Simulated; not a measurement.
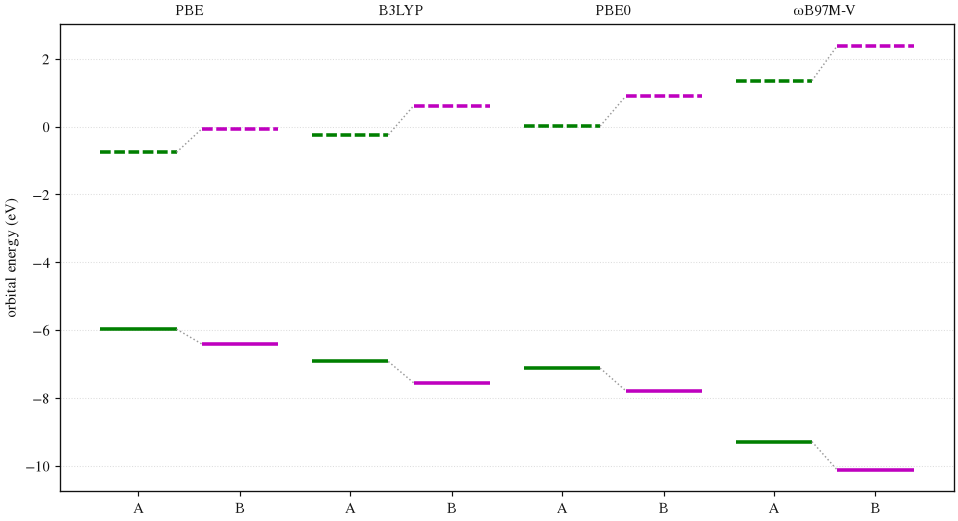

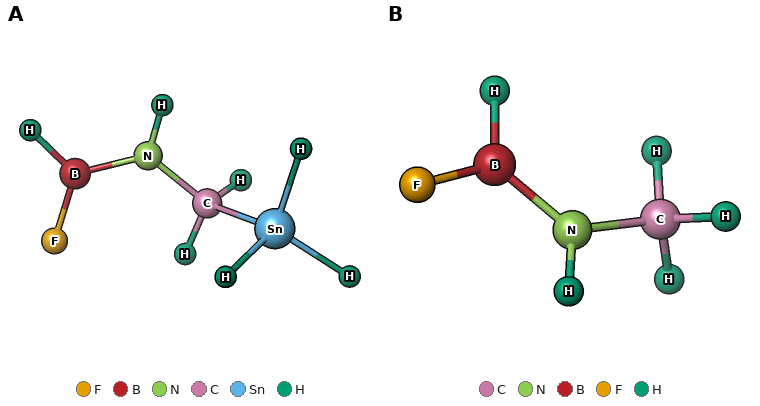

One change: A, CH₇BFNSn (SMILES FBN[CH2][SnH3]), becomes B, CH₅BFN (SMILES CNBF). SnH₃ on C is replaced by H. HOMO (solid) and LUMO (dashed) computed in def2-TZVPP at PBE0-D4/def2-TZVP geometries, both minima by their frequencies, gas phase. Empty levels above zero depend strongly on the basis.

**What does the change do to HOMO and LUMO?**

PBE: the HOMO falls by 0.44 eV, the LUMO rises by 0.70 eV, and the separation goes from 5.21 to 6.35 eV. B3LYP: the HOMO falls by 0.63 eV, the LUMO rises by 0.86 eV, and the separation goes from 6.68 to 8.17 eV. PBE0: the HOMO falls by 0.66 eV, the LUMO rises by 0.88 eV, and the separation goes from 7.13 to 8.67 eV. ωB97M-V: the HOMO falls by 0.84 eV, the LUMO rises by 1.03 eV, and the separation goes from 10.64 to 12.51 eV.

**Do the functionals agree on the effect?**

They agree on the direction for both levels; the HOMO shift lies between −0.84 and −0.44 eV and the LUMO shift between 0.70 and 1.03 eV, while the separations themselves differ by up to 6.2 eV between functionals.

Note: core potentials past krypton; spin-orbit coupling is left out, and with Sn it can shift these values; one conformer of each flexible molecule.
